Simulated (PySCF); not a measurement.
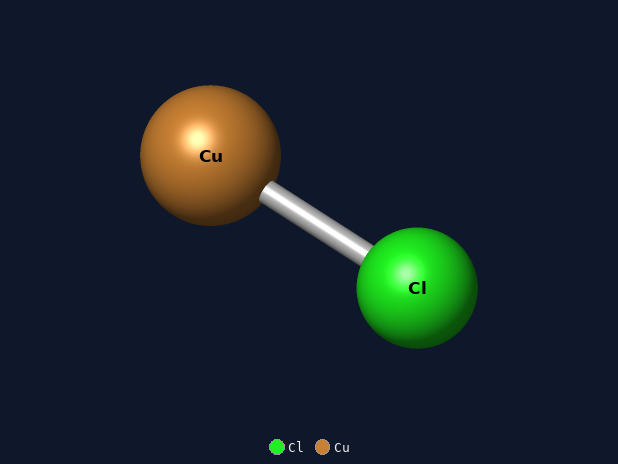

Charge 0, singlet. The computed structure is the end point of a GFN2-xTB optimisation. No frequency run is at hand to confirm it as a minimum. Method: PBE0/pcSseg-1, gas phase (PySCF 2.14.0).

What does the calculation give?

The species is CuCl (`[Cl][Cu]`).
- dipole moment: 5.45 D
- HOMO energy (Kohn–Sham orbital): −7.18 eV
- LUMO energy (Kohn–Sham orbital): −2.54 eV
- HOMO–LUMO gap: 4.64 eV

The geometry is semi-empirical. Around Cu such bond lengths and angles can be off by a tenth of an ångström or more and by several degrees, and values that hang on the shape move with them.

Time and hardware: the PBE0/pcSseg-1 NMR shielding run behind this (2 atoms in its input) needed 2.7 s (wall time) on one thread (processor not recorded).
